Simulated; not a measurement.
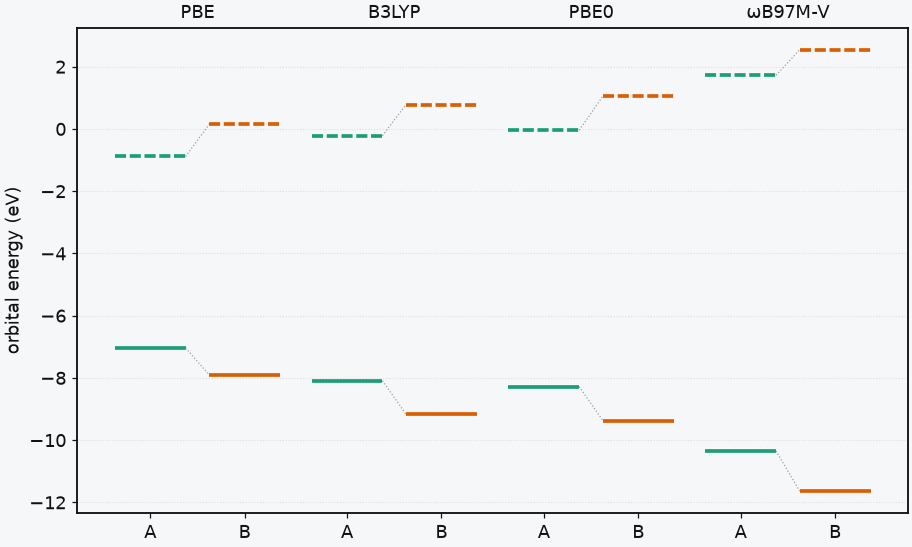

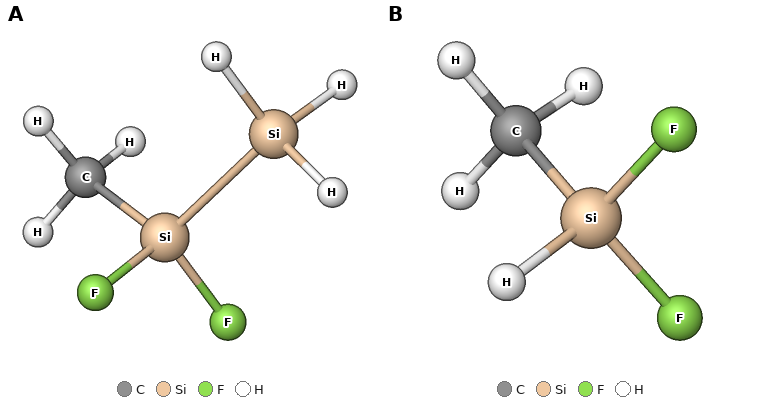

One change: A, CH₆F₂Si₂ (SMILES C[Si](F)(F)[SiH3]), becomes B, CH₄F₂Si (SMILES C[SiH](F)F). SiH₃ on Si is replaced by H. HOMO (solid) and LUMO (dashed) computed in def2-TZVPP at PBE0-D4/def2-TZVP geometries, both minima by their frequencies, gas phase. Empty levels above zero depend strongly on the basis.

> What does the change do to HOMO and LUMO?

PBE: the HOMO falls by 0.86 eV, the LUMO rises by 1.03 eV, and the separation goes from 6.16 to 8.05 eV. B3LYP: the HOMO falls by 1.08 eV, the LUMO rises by 1.00 eV, and the separation goes from 7.87 to 9.95 eV. PBE0: the HOMO falls by 1.09 eV, the LUMO rises by 1.09 eV, and the separation goes from 8.24 to 10.42 eV. ωB97M-V: the HOMO falls by 1.29 eV, the LUMO rises by 0.82 eV, and the separation goes from 12.07 to 14.18 eV.

> Do the functionals agree on the effect?

They agree on the direction for both levels; the HOMO shift lies between −1.29 and −0.86 eV and the LUMO shift between 0.82 and 1.09 eV, while the separations themselves differ by up to 6.1 eV between functionals.
